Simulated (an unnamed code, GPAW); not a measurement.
# The basis that the transmission of C2 in line between two W chains needs

How well does C2 in line between two W chains conduct at low bias, and how far do basis and functional move the answer?

Calculated with GPAW 26.7.0 and the unnamed code; unnamed-code plane waves; Landauer transmission by layers, zero bias, in the first sound run; inputs show where later runs differ.

## (1) The starting structure

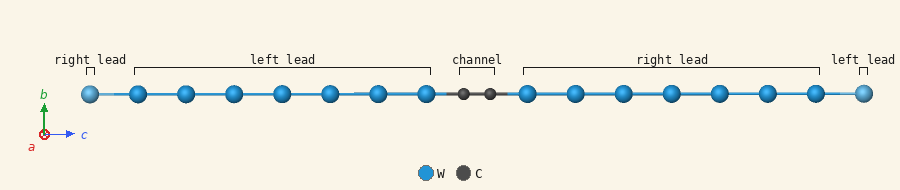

The starting structure, seen from the side, with the c axis across the page (tungsten blue, carbon dark grey). Some periodic images of atoms are drawn too.

The cell holds 16 atoms: 14 W and 2 C. Its edges and angles: a = 9.000 Å, b = 9.000 Å, c = 33.986 Å, α = 90.0°, β = 90.0°, γ = 90.0°. Regions: left lead, 7 atoms (7 W); channel, 2 atoms (2 C); right lead, 7 atoms (7 W). Vacuum lies along a and b. The structure is stacked along c, and the current runs across the ab planes.

## (2) Plane waves, PBE

A plane-wave run comes first: its basis does not favour the atoms, so it serves as the reference for the orbital bases.

input.yaml reads:

```yaml
crystal:
  lattice:
    - [9.0, 0.0, 0.0]
    - [0.0, 9.0, 0.0]
    - [0.0, 0.0, 33.9858]
  atoms:
    - { symbol: W, position: [0.5, 0.5, 0.0331020603] }
    - { symbol: W, position: [0.5, 0.5, 0.0993061808] }
    - { symbol: W, position: [0.5, 0.5, 0.1655103014] }
    - { symbol: W, position: [0.5, 0.5, 0.2317144219] }
    - { symbol: W, position: [0.5, 0.5, 0.2979185425] }
    - { symbol: W, position: [0.5, 0.5, 0.364122663] }
    - { symbol: W, position: [0.5, 0.5, 0.4303267835] }
    - { symbol: C, position: [0.5, 0.5, 0.4817570868] }
    - { symbol: C, position: [0.5, 0.5, 0.5182429132] }
    - { symbol: W, position: [0.5, 0.5, 0.5696732165] }
    - { symbol: W, position: [0.5, 0.5, 0.635877337] }
    - { symbol: W, position: [0.5, 0.5, 0.7020814575] }
    - { symbol: W, position: [0.5, 0.5, 0.7682855781] }
    - { symbol: W, position: [0.5, 0.5, 0.8344896986] }
    - { symbol: W, position: [0.5, 0.5, 0.9006938192] }
    - { symbol: W, position: [0.5, 0.5, 0.9668979397] }
kpoints:
  mp_grid: { grid: [1, 1, 3] }
hamiltonian:
  xc: pbe
scf:
  occupations: { method: fermi_dirac, width: 0.1 }
output:
  transmission:
    leads: [[0, 1]]
    e_range: [-2, 2]
    de: 0.05
    kmesh: [1, 1]
    reduced_basis: true
  write_potential: true
  write_density: true
  volumetric_format: npy
```

Run with:

```sh
> dft run input.yaml --threads 2 --pin off --max-ram 4096MiB --backend cpu --events-out ev --progress --plain --runs-dir out
```

Numbers of over 12 decimals in the logs are rounded to 6 here.

Log:

```text
Engine: dft, aarch64-unknown-linux-gnu
Pseudopotentials: kind: paw
Pseudopotential: W, paw, valence charge 14, recommended cutoff 420 eV (normal), W.paw
Pseudopotential: C, paw, valence charge 4, recommended cutoff 420 eV (normal), C.paw
Functional definition: PBE
  parameter kappa = 0.804
  parameter beta = 0.066725
  exchange = pbe_x(kappa = kappa, mu = beta*pi^2/3)
  correlation = pbe_c(beta = beta)
Crystal: 16 atoms, lattice volume = 2752.850 Å³
Basis set: ecut = 420 eV, 53773 PW (Γ)
Bands: 123, of which v1, the nominal top of the filled ones, is band 102 counted from 1 (101 counted from 0)
Symmetry: 16 space group operations
Space group: P4/mmm (ITA 123), of the structure as read, at distance tolerance 1.4e-4 Å
k-points: 2 of 3
Non-local potential: W, projectors of the file, l = 0: 3, l = 1: 2, l = 2: 2, l = 3: 1
Non-local potential: C, projectors of the file, l = 0: 2, l = 1: 2, l = 2: 1
PAW form: soft (Blöchl's): semilocal exchange-correlation on the pseudo side does not see the compensation charge
PAW one-centre angular grid: W, 590 points (default); XC on 64 Gauss nodes
PAW one-centre angular grid: C, 110 points (default); XC on 64 Gauss nodes
Initial density: superposition of atomic densities (neutral atoms: chi_scale 0, normalization atom), corrected by the library's trained network
Initial wavefunctions: pseudopotential atomic-orbital guess
Functional: x = pbe(κ = 0.804, μ = 0.219515), c = pbe(β = 0.066725)
SCF iter   1: F=—  HF=-145804.398892 eV  |F-HF|=—  |Δ(HF+E_count)|=         —  Δρ=7.29e-3  dr2=4.39e0  ethr=1.77e-3  ⟨swp⟩=7.5  Hψ=938  notcnv=0
preconditioner: auto → LDOS  [metal: Δε(μ)=0.087 eV  Ē_g=2.817 eV  σ=0.100 eV  W_gap=0.21  n_scr=262 (ndim 8)  ℏωp=6.7 eV  f_vac=0.732  D(μ)=31.13/eV (n_scr^D=122)  β→1.0]
SCF iter   2: F=—  HF=-145804.873551 eV  |F-HF|=—  |Δ(HF+E_count)|=   4.75e-1  Δρ=3.46e-3  dr2=8.77e-1  ethr=1.77e-3  ⟨swp⟩=3.0  Hψ=419  notcnv=0
SCF iter   3: F=—  HF=-145804.818964 eV  |F-HF|=—  |Δ(HF+E_count)|=   5.46e-2  Δρ=1.68e-3  dr2=1.54e-1  ethr=4.30e-4  ⟨swp⟩=4.5  Hψ=379  notcnv=0
SCF iter   4: F=—  HF=-145804.800395 eV  |F-HF|=—  |Δ(HF+E_count)|=   1.86e-2  Δρ=3.74e-4  dr2=8.93e-3  ethr=7.57e-5  ⟨swp⟩=2.5  Hψ=443  notcnv=0
SCF iter   5: F=—  HF=-145804.799740 eV  |F-HF|=—  |Δ(HF+E_count)|=   6.55e-4  Δρ=1.28e-4  dr2=1.99e-3  ethr=4.38e-6  ⟨swp⟩=2.0  Hψ=355  notcnv=0
SCF iter   6: F=—  HF=-145804.799992 eV  |F-HF|=—  |Δ(HF+E_count)|=   2.52e-4  Δρ=4.56e-5  dr2=2.37e-4  ethr=9.76e-7  ⟨swp⟩=1.5  Hψ=292  notcnv=0
SCF iter   7: F=—  HF=-145804.800058 eV  |F-HF|=—  |Δ(HF+E_count)|=   6.64e-5  Δρ=1.52e-5  dr2=1.27e-5  ethr=1.16e-7  ⟨swp⟩=2.5  Hψ=354  notcnv=0
SCF iter   8: F=—  HF=-145804.800852 eV  |F-HF|=—  |Δ(HF+E_count)|=   7.94e-4  Δρ=5.09e-6  dr2=1.28e-6  ethr=6.24e-9  ⟨swp⟩=2.0  Hψ=395  notcnv=0
SCF iter   9: F=—  HF=-145804.800852 eV  |F-HF|=—  |Δ(HF+E_count)|=   4.70e-7  Δρ=2.55e-6  dr2=4.30e-7  ethr=6.25e-10  ⟨swp⟩=2.5  Hψ=396  notcnv=0
iter 10 met the thresholds in force, and the SCF goes on: an eigenvalue changes by 10.05 meV, over its tolerance of 10.00 meV (output.eigenvalues, Limitations)
SCF iter  10: F=-145804.800852 eV  HF=-145804.800852 eV  |F-HF|=1.92e-9  |Δ(HF+E_count)|=   1.47e-8  Δρ=1.09e-6  dr2=6.11e-8  ethr=4.90e-11  ⟨swp⟩=9.5  Hψ=798  notcnv=0
iter 11 met the thresholds in force, and the SCF goes on: an eigenvalue changes by 10.05 meV, over its tolerance of 10.00 meV (output.eigenvalues, Limitations)
SCF iter  11: F=-145804.800852 eV  HF=-145804.800852 eV  |F-HF|=1.46e-9  |Δ(HF+E_count)|=   4.04e-8  Δρ=2.67e-7  dr2=4.46e-9  ethr=2.99e-11  ⟨swp⟩=1.0  Hψ=620  notcnv=0
SCF iter  12: F=-145804.800852 eV  HF=-145804.800852 eV  |F-HF|=1.46e-10  |Δ(HF+E_count)|=   1.19e-9  Δρ=1.01e-7  dr2=5.44e-10  ethr=2.19e-12  ⟨swp⟩=1.0  Hψ=614  notcnv=0
smearing: bands 100 to 102 share 3.488 electrons (they would hold 4.000 with every lower band full and every higher one empty; bands counted from 0; each is filled to between 0.5675 and 0.6001 of a full level; at each k-point the levels lie within 1.3e-2 eV, against a smearing width of 0.1000 eV). The entropy term TS of this state is 1.0237 eV
SCF 1 converged in 12 iterations: F = -145804.800852 eV  dr2 = 5.44e-10
  greatest PAW one-centre occupation: 0.999 electrons in one spin orbital (limit 2), on the W atom at site 14 (counted from 0), in its partial waves of l = 0
transmission: 7 of 61 steps passed
transmission: 13 of 61 steps passed
[...]
transmission: 61 of 61 steps passed
WARN: The input density's exchange-correlation potential varies sharply where the density is thin. Do not read a vacuum level from v_tot or v_xc, or from such a field of the output density. On a cell that repeats whose density bears no net charge and no dipole along the vacuum's axis use v_es (v_loc + v_h of the components); under efield.dipole_correction with no amplitude use v_es + v_field, which holds any external [...]
SCF converged after 12 iterations
an eigenvalue changed by more than its tolerance at an iteration that met the thresholds in force, so the SCF went on 2 times: the last check was not made
the last check of whether an eigenvalue changes by more than its tolerance under the output density was not made (no_room)
Free energy (F): -145804.800852 eV
Harris-Foulkes:  -145804.800852 eV  (|F-HF|=1.46e-10)
Internal energy: -145803.777148 eV  (E = F + TS)
E sigma→0 (E₀):  -145804.289000 eV
Entropy (-TS):   -1.023704 eV (-63.982 meV/atom)
Fermi energy:    -2.388944 eV
--- Per-component energies (eV) ---
  E_band       = -5952.188049
  E_kinetic    = 6444.837797
  E_local      = -48841.215412  (includes V_loc(G=0)·N_el)
  E_nonlocal   = 155.406695
  E_hartree    = 20720.392735
  E_xc         = -3763.109755
  E_vxc        = -3367.989215  (∫ρ·V_xc dr)
  E_paw        = -120094.494938  (= ΣΔE_a)
  E_vpaw       = -1784.014245  (= ΣTr[D̂ρ^β])
  E_aug_tail   = -0.000873  (compensation charges beyond the density's cutoff)
  E_ewald      = -425.593396
  E_smearing   = -1.023704  (= −TS)
  E_closure    = 0.000000  (closes the sum)
  Σ components = -145804.800852   (vs F -145804.800852, Δ=0.00e0)
--- Band table (eV) ---
  k-point 0: bands = [... 98 lower, -2.6326, -2.6291, -2.4295, -2.4191, -2.4161, -2.3719, -2.1840, -2.1812, ... 17 higher]
  k-point 1: bands = [... 98 lower, -2.5943, -2.5943, -2.4237, -2.4214, -2.4206, -2.2162, -2.1789, -2.1763, ... 17 higher]
--- Transmission ---
  basis      : 717 plane waves across, 61 finite elements along
  points     : 1, standing for a mesh of 1 x 1
  energies   : 81 from -2.000000 to 2.000000 eV about the Fermi level, 0.050000 eV apart; the leads are filled to 0.000000 eV, and channels, transmission and decay are at 0.000000 eV
  crystal 0  : W1, at the sites [0, 1], period 2.2500 Å, over 31.50 Å; its Hamiltonian steps by up to 15.8 meV
    offset         : up to 0.0000 Å between an atom of the period and one for which it stands
    channels       : 6.000000e0 a spin
    conductance    : none, the energies end too early or step too widely for 300 K: set another output.transmission.e_range or a lower de, or, where they end at an eighth of basis.ecutwfc, a higher one
  junction   : crystal 0 to crystal 0, 0.70 to 32.43 Å
    transmission   : 2.038241e0 a spin
    conductance    : none, the energies end too early or step too widely for 300 K: set another output.transmission.e_range or a lower de, or, where they end at an eighth of basis.ecutwfc, a higher one
```

Run time: 34 min. Hardware: 2 threads of Arm Neoverse V1, shared host; peak memory 3.3 GiB; 63 min of CPU time.

This step gave:

* free energy: -145804.8009 eV
* smearing term TS: 1.024 eV
* symmetry operations: 16
* lead level: 0 eV from the Fermi level
* transmission at the Fermi level (one spin): 2.038
* open channels of the lead at the Fermi level (one spin): 6
* step of the potential along the lead: 15.8 meV
* offset of the lead: 0 Å

One spin. Table of transmission, zone mean by energy, zero at the Fermi level:

```
energy (eV)  transmission, zone mean
     -2.000                     1.93
     -1.800                     1.95
     -1.600                     1.95
     -1.400                     1.93
     -1.200                     1.91
     -1.000                     1.91
     -0.800                     1.93
     -0.600                     1.96
     -0.400                     1.99
     -0.200                     2.02
      0.000                     2.04
      0.200                     2.04
      0.400                     2.04
      0.600                     2.03
      0.800                     2.01
      1.000                     1.99
      1.200                     1.97
      1.400                     1.93
      1.600                     1.81
      1.800                     1.32
      2.000                   0.0544
```

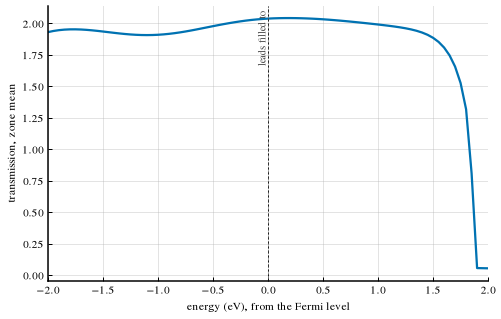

Transmission, zone mean, plotted against energy.

One spin. Open channels, zone mean against energy, zero at the Fermi level:

```
energy (eV)  open channels, zone mean
     -2.000                         4
     -1.500                         4
     -1.000                         4
     -0.500                         6
      0.000                         6
      0.500                         6
      1.000                         6
      1.500                         6
      2.000                         2
```

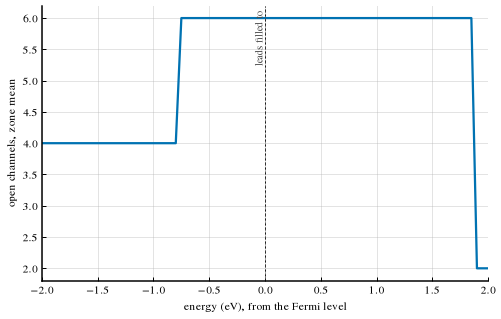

Open channels, zone mean, plotted against energy.

Crystal 0, spin -, k parallel (0, 0); distinct values, listed up to 1.5 1/Å. Table of Im kz of the slowest decaying states by energy, zero at the Fermi level:

```
energy (eV)  decay 1 (Å⁻¹)  decay 2 (Å⁻¹)  decay 3 (Å⁻¹)  decay 4 (Å⁻¹)
    -2.0000          0.666          0.668           1.15           1.27
    -1.7500          0.597          0.599           1.12           1.24
    -1.5000          0.518          0.520           1.09           1.21
    -1.2500          0.421          0.423           1.06           1.19
    -1.0000          0.289          0.292           1.03           1.16
    -0.7500          0.995           1.13           1.26           1.38
    -0.5000          0.959           1.10           1.23           1.36
    -0.2500          0.922           1.07           1.20           1.33
     0.0000          0.883           1.04           1.17           1.31
     0.2500          0.841           1.01           1.15           1.28
     0.5000          0.797          0.974           1.12           1.26
     0.7500          0.749          0.939           1.09           1.23
     1.0000          0.697          0.903           1.05           1.20
     1.2500          0.637          0.866           1.02           1.18
     1.5000          0.566          0.827          0.989           1.15
     1.7500          0.469          0.786          0.954           1.12
     2.0000          0.166          0.167          0.288          0.742
```

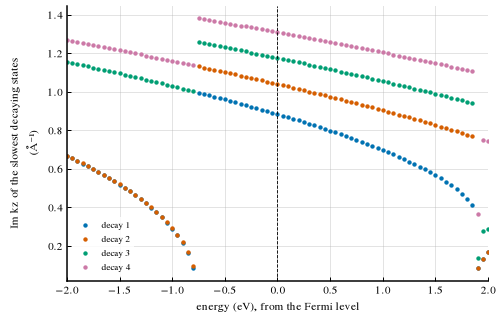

Im kz of the slowest decaying states against energy.

Crystal 0, spin -, k parallel (0, 0). Table of Re kz of states that move upwards by energy, zero at the Fermi level:

```
energy (eV)  channel 1 (Å⁻¹)  channel 2 (Å⁻¹)  channel 3 (Å⁻¹)  channel 4 (Å⁻¹)  channel 5 (Å⁻¹)  channel 6 (Å⁻¹)
    -2.0000           -0.901           -0.901            0.276            0.508                -                -
    -1.7500           -0.858           -0.858            0.369            0.539                -                -
    -1.5000           -0.817           -0.817            0.434            0.576                -                -
    -1.2500           -0.778           -0.778            0.482            0.619                -                -
    -1.0000           -0.741           -0.741            0.516            0.666                -                -
    -0.7500           -0.704           -0.704            0.104            0.112            0.544            0.714
    -0.5000           -0.668           -0.668            0.332            0.335            0.568            0.763
    -0.2500           -0.632           -0.632            0.463            0.464            0.590            0.810
     0.0000           -0.596           -0.596            0.568            0.569            0.610            0.856
     0.2500           -0.559           -0.559            0.630            0.661            0.662            0.901
     0.5000           -0.521           -0.521            0.648            0.748            0.748            0.946
     0.7500           -0.481           -0.481            0.667            0.831            0.832            0.989
     1.0000           -0.437           -0.437            0.685            0.915            0.916             1.03
     1.2500           -0.386           -0.386            0.703             1.00             1.00             1.08
     1.5000           -0.320           -0.320            0.720             1.10             1.10             1.12
     1.7500           -0.209           -0.209            0.738             1.17             1.23             1.23
     2.0000            0.755             1.22                -                -                -                -
```

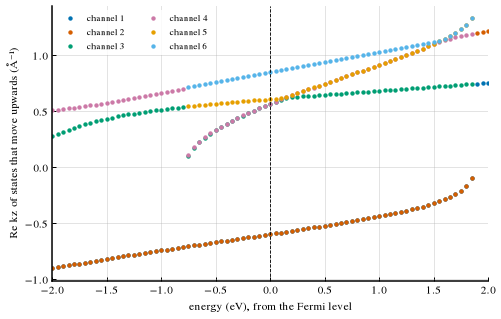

Re kz of states that move upwards, plotted against energy.

The electrostatic potential energy of an electron (with the applied field's), less the Fermi level, planar mean oscillates, so the rows of the table below give means over windows of 2.27 Å about each position, cut where the curve ends. Its first 14 maxima inside the range that stand out by 2 % of the span (Å: eV): 2.3: 4.06, 4.5: 4.05, 6.8: 4.07, 9.1: 4.05, 11.2: 4.08, 13.5: 4.14, 15.7: 4.23, 17.0: 4.41, 18.3: 4.23, 20.5: 4.14, 22.8: 4.08, 24.9: 4.05, 27.2: 4.07, 29.5: 4.05. Its first 14 minima: 1.1: 2.17, 3.4: 2.18, 5.7: 2.18, 7.9: 2.20, 10.1: 2.21, 12.3: 2.24, 14.6: 2.24, 16.3: 3.77, 17.7: 3.77, 19.4: 2.24, 21.7: 2.24, 23.9: 2.21, 26.1: 2.20, 28.3: 2.18.

Electrostatic potential energy of an electron (with the applied field's), less the Fermi level, planar mean against z; means over each step:

```
z (Å)  electrostatic potential energy of an electron (with the applied field's), less the Fermi level, planar mean (eV)
 1.14                                                                                                              3.12
 3.41                                                                                                              3.12
 5.68                                                                                                              3.12
 7.95                                                                                                              3.13
10.22                                                                                                              3.14
12.49                                                                                                              3.18
14.76                                                                                                              3.21
17.03                                                                                                              4.02
19.30                                                                                                              3.20
21.57                                                                                                              3.18
23.84                                                                                                              3.14
26.11                                                                                                              3.13
28.38                                                                                                              3.12
30.65                                                                                                              3.12
32.92                                                                                                              3.03
```

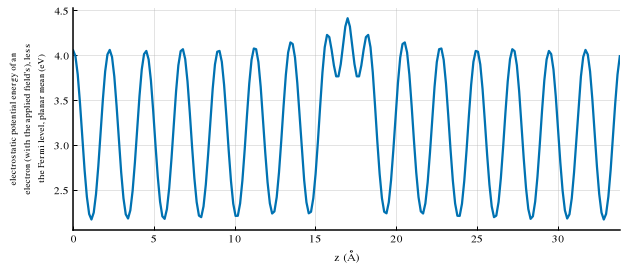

Electrostatic potential energy of an electron (with the applied field's), less the Fermi level, planar mean against z.

The valence density, planar mean oscillates, so the rows of the table below give means over windows of 2.27 Å about each position, cut where the curve ends. Its first 14 maxima inside the range that stand out by 2 % of the span (Å: e/Å³): 1.1: 0.126, 3.4: 0.126, 5.7: 0.125, 7.9: 0.125, 10.2: 0.125, 12.3: 0.125, 14.6: 0.125, 16.1: 0.0429, 17.8: 0.0429, 19.4: 0.125, 21.7: 0.125, 23.8: 0.125, 26.1: 0.125, 28.3: 0.125. Its first 14 minima: 2.3: 0.0327, 4.5: 0.0327, 6.8: 0.0331, 9.1: 0.0326, 11.2: 0.0335, 13.5: 0.0323, 15.6: 0.0353, 17.6: 0.0404, 18.4: 0.0353, 20.5: 0.0323, 22.8: 0.0335, 24.9: 0.0326, 27.2: 0.0331, 29.5: 0.0327.

Valence density, planar mean against z; means over each step:

```
z (Å)  valence density, planar mean (e/Å³)
 1.14                               0.0764
 3.41                               0.0765
 5.68                               0.0764
 7.95                               0.0764
10.22                               0.0765
12.49                               0.0763
14.76                               0.0761
17.03                               0.0412
19.30                               0.0760
21.57                               0.0763
23.84                               0.0765
26.11                               0.0764
28.38                               0.0764
30.65                               0.0765
32.92                               0.0807
```

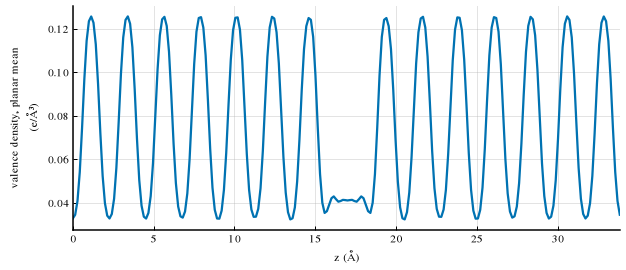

Valence density, planar mean against z.

T at the Fermi level is 2.04 of 6 open channels a spin, without spin-orbit coupling, which is large for these atoms.

(Continued in part 2 of 3.)

[Logs are printed without paths, hosts, clocks, repeated set-up lines and the standing remarks that a program may print on its own settings, such as how far it seeks lower states.]

[Hosts, paths, dates, database ids (printed as entryN), source tags and the programs' standing remarks are cut or masked in the printed files.]
